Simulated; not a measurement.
**Sn: single-point calculation**

- system: Sn (P6₃/mmc, 2 atoms in the cell)
- method: DFT, LDA, plane waves, PAW, no spin polarisation

Figures and captions count atoms from 1; the log counts them from 0 in places.

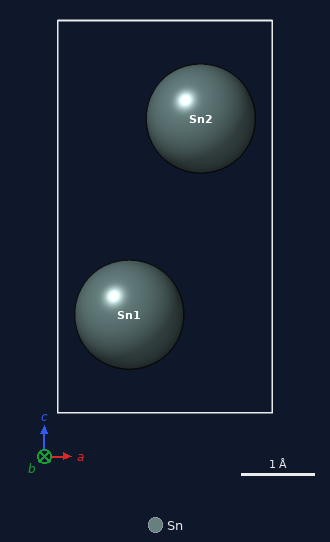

Fig. 1: The input geometry (spheres-only view of the cell of the calculation, along the b axis; atoms are numbered from 1 in the order of the input).

### The input
```yaml
crystal:
  lattice:
    - [3.4331719196, 0.0, 0.0]
    - [-1.7165859598, 2.9732140979, 0.0]
    - [0.0, 0.0, 5.4323907356]
  atoms:
    - { symbol: Sn, position: [0.3333333333, 0.6666666667, 0.25] }
    - { symbol: Sn, position: [0.6666666667, 0.3333333333, 0.75] }
kpoints:
  mp_grid: { grid: [13, 13, 7] }
  band_path:
    path:
      - [0.0, 0.0, 0.0]
      - [0.5, 0.0, 0.0]
      - [0.3333333333, 0.3333333333, 0.0]
      - [0.0, 0.0, 0.0]
      - [0.0, 0.0, 0.5]
      - [0.5, 0.0, 0.5]
      - [0.3333333333, 0.3333333333, 0.5]
      - [0.0, 0.0, 0.5]
      - [0.5, 0.0, 0.5]
    npoints: 8
scf:
  occupations: { method: methfessel_paxton, width: 0.15 }
  initial_density: { chi_scale: 0.0 }
hamiltonian:
  xc: lda
  pseudopotentials: { kind: paw }
output:
  forces: true
  stress: true
  eigenvalues: true
  populations: true
  write_density: true
  write_potential: true
  elf: true
  volumetric_format: npy
```

Launched with:
```bash
dft run input.yaml --threads 1 --pin off --max-ram 2048MiB --backend cpu --events-out ev --progress --plain --runs-dir out
```

### What the program printed
```
Engine: dft, x86_64-unknown-linux-gnu
Pseudopotentials: kind: paw
Pseudopotential: Sn, paw, valence charge 14, recommended cutoff 420 eV (normal), Sn.paw
Functional definition: SPW92
  exchange = slater_x
  correlation = pw_c
Crystal: 2 atoms, lattice volume = 55.451 Å³
Basis set: ecut = 420 eV, 1087 PW (Γ)
Bands: 18, of which v1, the nominal top of the filled ones, is band 14 counted from 1 (13 counted from 0)
Symmetry: 24 space group operations
Space group: P63/mmc (ITA 194), of the structure as read, at distance tolerance 3.8e-5 Å
k-points: 84 of 1183
Non-local potential: Sn, projectors of the file, l = 0: 2, l = 1: 2, l = 2: 2, l = 3: 2
PAW form: soft (Blöchl's): semilocal exchange-correlation on the pseudo side does not see the compensation charge
PAW frozen core: Sn, regenerated for the run's functional, and the local potential with it (the file was generated under x = pbe(κ = 0.804, μ = 0.2195149727645171), c = pbe(β = 0.06672455060314922))
PAW one-centre angular grid: Sn, 590 points (default); XC on 64 Gauss nodes
Initial density: superposition of atomic densities (chi_scale 0, normalization cell)
Initial wavefunctions: pseudopotential atomic-orbital guess
Functional: x = slater, c = lda
SCF iter   1: F=—  HF=-11758.969403 eV  |F-HF|=—  |Δ(HF+E_count)|=         —  Δρ=9.70e-3  dr2=7.16e-2  ethr=3.10e-3  ⟨swp⟩=5.4  Hψ=7174  notcnv=0
preconditioner: auto → Kerker (q_TF=auto, 2.435 Å⁻¹)  [metal: Δε(μ)=0.031 eV  Ē_g=19.413 eV  σ=0.150 eV  W_gap=0.17  n_scr=22 (ndim 8)  ℏωp=26.4 eV  f_vac=0.000  D(μ)=1.18/eV (n_scr^D=2)]
SCF iter   2: F=—  HF=-11758.937793 eV  |F-HF|=—  |Δ(HF+E_count)|=   3.16e-2  S|Δr|=    0.00e0  Δρ=5.36e-3  dr2=2.34e-2  ethr=2.56e-4  ⟨swp⟩=2.8  Hψ=3289  notcnv=0  defer=20
SCF iter   3: F=—  HF=-11758.928133 eV  |F-HF|=—  |Δ(HF+E_count)|=   9.66e-3  S|Δr|=    0.00e0  Δρ=1.63e-3  dr2=1.77e-3  ethr=8.35e-5  ⟨swp⟩=2.0  Hψ=2589  notcnv=0  defer=20
SCF iter   4: F=—  HF=-11758.927367 eV  |F-HF|=—  |Δ(HF+E_count)|=   7.66e-4  S|Δr|=    0.00e0  Δρ=2.10e-4  dr2=1.68e-5  ethr=6.32e-6  ⟨swp⟩=2.8  Hψ=2674  notcnv=0  defer=20
SCF iter   5: F=—  HF=-11758.927361 eV  |F-HF|=—  |Δ(HF+E_count)|=   5.86e-6  S|Δr|=    0.00e0  Δρ=6.13e-5  dr2=1.54e-6  ethr=6.00e-8  ⟨swp⟩=2.0  Hψ=2676  notcnv=0  defer=20
SCF iter   6: F=-11758.927361 eV  HF=-11758.927361 eV  |F-HF|=9.19e-10  |Δ(HF+E_count)|=   6.36e-7  S|Δr|=    0.00e0  Δρ=9.28e-6  dr2=4.20e-8  ethr=3.57e-10  ⟨swp⟩=9.1  Hψ=11247  notcnv=0
SCF 1 converged in 6 iterations: F = -11758.927361 eV  dr2 = 4.20e-8
  greatest PAW one-centre occupation: 0.992 electrons in one spin orbital (limit 2), on the Sn atom at site 1 (counted from 0), in its partial waves of l = 2
NSCF: frozen V_eff on 65 k-points
SCF converged after 6 iterations
Stability not checked: this state was not tested for a lower state beside it, because cold or Methfessel-Paxton smearing, or corrected tetrahedra, fill the levels in a way that the test cannot read (fill_not_monotonic; see scf.lower_state_search)
Free energy (F): -11758.927361 eV
Harris-Foulkes:  -11758.927361 eV  (|F-HF|=9.19e-10)
Internal energy: -11758.926465 eV  (E = F + TS)
E sigma→0 (E₀):  -11758.927137 eV
Entropy (-TS):   -0.000896 eV (-0.448 meV/atom)
Fermi energy:    10.264281 eV
--- Per-component energies (eV) ---
  E_band       = -176.880438
  E_kinetic    = 373.649758
  E_local      = -1686.480557  (includes V_loc(G=0)·N_el)
  E_nonlocal   = -56.877376
  E_hartree    = 1047.271109
  E_xc         = -758.636297
  E_vxc        = -197.649298  (∫ρ·V_xc dr)
  E_paw        = -7985.898237  (= ΣΔE_a)
  E_vpaw       = -704.061193  (= ΣTr[D̂ρ^β])
  E_aug_tail   = -0.000001  (compensation charges beyond the density's cutoff)
  E_ewald      = -2692.804661
  E_core_change = 0.849796  (= ΣΔE_core)
  E_smearing   = -0.000896  (= −TS)
  E_closure    = -0.000000  (closes the sum)
  Σ components = -11758.927361   (vs F -11758.927361, Δ=0.00e0)
--- Forces (eV/Å), atoms counted from 1 ---
  atom   1  Sn     0.00000000    -0.00000000     0.00000000
  atom   2  Sn     0.00000000     0.00000000     0.00000000
  max |Σ_I F_I| component: 9.25e-18 eV/Å
--- Stress (GPa, compression-positive) ---
       -3.903843       0.000000       0.000000
       -0.000000      -3.903843       0.000000
        0.000000       0.000000      -4.153152
  P = ⅓ Tr σ = -3.9869 GPa (-39.869 kbar)
--- Band table (eV; the first three rows and the last of 84) ---
  k-point 0: bands = ["-11.1743", "-11.1664", "-11.1592", "-11.1592", "-11.1482", "-11.1482", "-11.1385", "-11.1385", "-11.0340", "-11.0340", "-0.7598", "3.7262", "5.8559", "15.4114", "15.4114", "17.2298", "17.2298", "18.3183"]
  k-point 1: bands = ["-11.1736", "-11.1670", "-11.1670", "-11.1664", "-11.1513", "-11.1513", "-11.1250", "-11.1250", "-11.0367", "-11.0367", "-0.6517", "3.0057", "6.7918", "15.4989", "15.4989", "17.1594", "17.1594", "17.1840"]
  k-point 2: bands = ["-11.1738", "-11.1738", "-11.1716", "-11.1666", "-11.1590", "-11.1590", "-11.1022", "-11.1022", "-11.0449", "-11.0449", "-0.3273", "1.9215", "8.5184", "15.0193", "15.7506", "15.7506", "16.9325", "16.9325"]
  k-point 83: bands = ["-11.1897", "-11.1892", "-11.1488", "-11.1145", "-11.1082", "-11.1045", "-11.0851", "-11.0851", "-11.0329", "-11.0282", "4.5219", "4.8118", "7.2983", "7.5397", "8.3600", "9.0339", "14.8800", "15.3643"]
--- Löwdin populations: 2 sites ---
  site symbol       q [e]
     0     Sn     13.9650
     1     Sn     13.9650
  spilling = 0.002501 (of n_electrons = 28.000000)
```

### File populations.tsv
```
# site	symbol	l	j	q
# orbitals = lowdin
# n_electrons = 28.000000
# spilling = 0.002501
0	Sn	0_5S	-	1.742771
0	Sn	1_5P	-	2.227122
0	Sn	2_4D	-	9.995089
1	Sn	0_5S	-	1.742771
1	Sn	1_5P	-	2.227122
1	Sn	2_4D	-	9.995089
```

### File v_z.tsv
```
# z_ang	v_es[eV]	v_tot[eV]
# format = dft-planar-average/11
# xc	lda
# density_cutoff_ev	1680
# datasets	Sn=:simpson_from_first_knot:soft:shift=-1220914
# lattice	3.433171920	0.000000000	0.000000000
# lattice	-1.716585960	2.973214098	0.000000000
# lattice	0.000000000	0.000000000	5.432390736
# sites	2
# site	50	0.000000000	1.982142732	1.358097684
# site	50	1.716585960	0.991071366	4.074293052
0.000000	1.148137e1	3.259953e0
0.135810	1.128063e1	2.982286e0
0.271620	1.060782e1	2.077387e0
0.407429	9.349694e0	4.269672e-1
0.543239	7.788047e0	-1.705783e0
0.679049	6.533078e0	-3.729160e0
0.814859	6.034466e0	-5.159903e0
0.950668	6.337655e0	-5.847055e0
1.086478	7.119218e0	-5.957608e0
1.222288	7.883235e0	-5.817831e0
1.358098	8.194731e0	-5.731121e0
1.493907	7.883235e0	-5.817831e0
1.629717	7.119218e0	-5.957608e0
1.765527	6.337655e0	-5.847055e0
1.901337	6.034466e0	-5.159903e0
2.037147	6.533078e0	-3.729160e0
2.172956	7.788047e0	-1.705783e0
2.308766	9.349694e0	4.269672e-1
2.444576	1.060782e1	2.077387e0
2.580386	1.128063e1	2.982286e0
2.716195	1.148137e1	3.259953e0
2.852005	1.128063e1	2.982286e0
2.987815	1.060782e1	2.077387e0
3.123625	9.349694e0	4.269672e-1
3.259434	7.788047e0	-1.705783e0
3.395244	6.533078e0	-3.729160e0
3.531054	6.034466e0	-5.159903e0
3.666864	6.337655e0	-5.847055e0
3.802674	7.119218e0	-5.957608e0
3.938483	7.883235e0	-5.817831e0
4.074293	8.194731e0	-5.731121e0
4.210103	7.883235e0	-5.817831e0
4.345913	7.119218e0	-5.957608e0
4.481722	6.337655e0	-5.847055e0
4.617532	6.034466e0	-5.159903e0
4.753342	6.533078e0	-3.729160e0
4.889152	7.788047e0	-1.705783e0
5.024961	9.349694e0	4.269672e-1
5.160771	1.060782e1	2.077387e0
5.296581	1.128063e1	2.982286e0
```

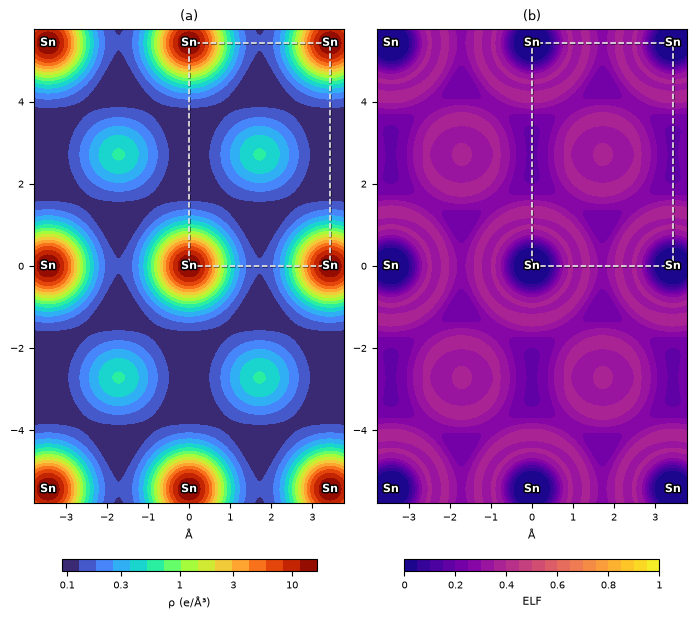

Fig. 2: (a) valence electron density; (b) ELF on the (010) plane of the conventional cell. Atoms in the plane: Sn. Sn–Sn (3.43 Å): the density is about 0.13 e/Å³ at the midpoint; the ELF is about 0.30 at the midpoint (no localised pair between them). Away from the nuclei the density in this plane falls to 0.09 e/Å³ at its lowest. In a PAW calculation such maps are meaningful between the atoms, not at the nuclei.

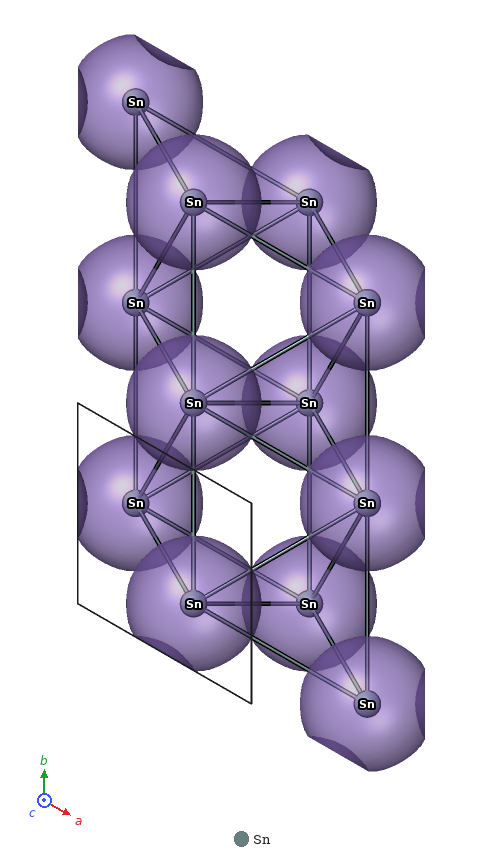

Fig. 3: Isosurface of the valence electron density at 0.3 e/Å³ (purple), seen along the c axis. Sticks mark near contacts. The outline is the cell set on symmetry axes. At this value the density breaks into separate islands; it holds about 80 % of the electrons treated as valence (semicore included). It is pinched off along the Sn–Sn (3.36 Å) and Sn–Sn (3.43 Å) contacts. On the grid the lowest density along these lines, outside the cores, is 0.14 e/Å³ (Sn–Sn, 3.36 Å) and 0.13 e/Å³ (Sn–Sn, 3.43 Å).

### Summary

- outcome: converged
- space group (tolerance 0.01 Å): P6₃/mmc (194)
- electrons treated: 28
- free energy: −11758.9274 eV
- Fermi energy: 10.264 eV
- pressure: −3.99 GPa
- largest force (length of the vector): under 0.001 eV/Å
- hardware: 1 thread of Intel Xeon @ 2.50GHz (Skylake/Cascade Lake), 64 GiB of memory available, shared host
- wall time: 6.1 s
- peak memory: 0.39 GiB

### Remarks

Settings chosen away from the usual ones: hamiltonian.xc = "lda", scf.initial_density.chi_scale = 0.0, scf.occupations.method = "methfessel_paxton", scf.occupations.width = 0.15.
